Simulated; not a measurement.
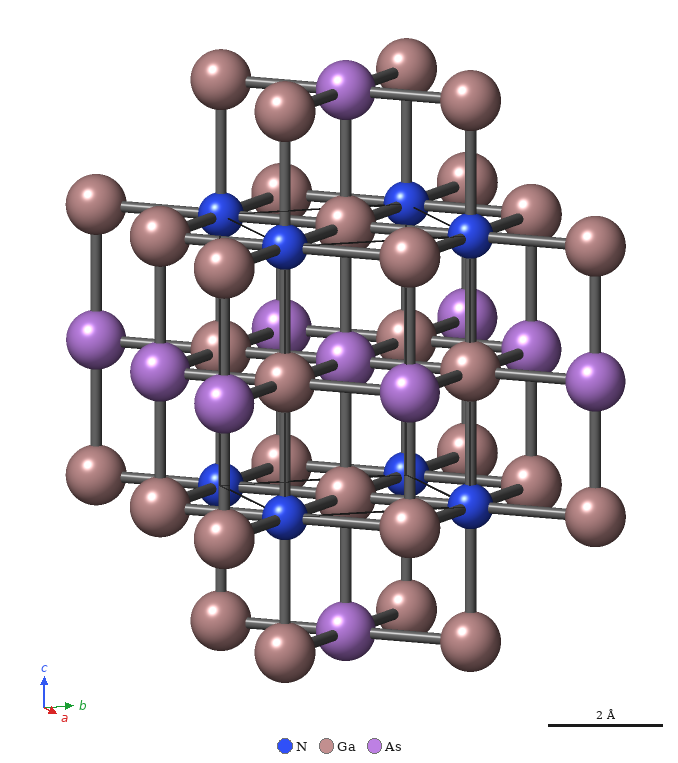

A ball-and-stick rendering, viewed slightly off an axis. Thin lines show the conventional unit cell, with boundary atoms drawn in all their periodic places. Bonded atoms from the next cells complete the picture.

Ga2AsN, space group P4/mmm (No. 123), a = 3.464 Å, b = 3.464 Å, c = 4.845 Å, α = 90.00°, β = 90.00°, γ = 90.00°. It derives from a structure type filled with these elements by a generator (whether the compound takes this form wasn't checked). Earlier steps of the study may have refined or changed the cell and positions. It was run through an electronic-structure code as a DFT input.

This one geometry was computed with an electronic-structure code (DFT, plane waves, PAW) at three levels of theory: PBE with spin-orbit coupling, r2SCAN and PBE. It was relaxed beforehand with r2SCAN.

**Which level gives the highest pressure at this volume, and what does that say about its equilibrium volume?**

Highest: PBE with spin-orbit coupling (4.3 GPa) and PBE (4.3 GPa), which points to the largest equilibrium volume. Lowest, with the smallest volume: r2SCAN (-0.1 GPa). Levels within 0.5 GPa of each other can't be told apart.

**How does the band gap change with the level of theory?**

All levels give a metal.

**Collect the results in a table.**

| level | cutoff (eV) | k-mesh of the run's cell | gap (eV) | pressure (GPa) |
| --- | --- | --- | --- | --- |
| PBE with spin-orbit coupling | 420 | 8×8×6 | metal | 4.3 |
| r2SCAN | 500 | 8×8×6 | metal | -0.1 |
| PBE | 420 | 8×8×6 | metal | 4.3 |

Gaps are taken on the k-mesh, the band path or extra points of each run.

Timing: 3 timed runs behind this (inputs of 4 atoms) took 3.6 to 21 s of wall time each, on 2 threads of Arm Neoverse V2. For example: PBE band structure, 3.6 s; r2SCAN single point, 7.6 s. Launch command: `dft run input.yaml --threads 2 --pin off --max-ram 2211MiB --backend cpu --events-out ev --progress --plain --runs-dir out`. Each time covers all that its run computed. The hosts were shared, so the times are rough. The program was a development build.
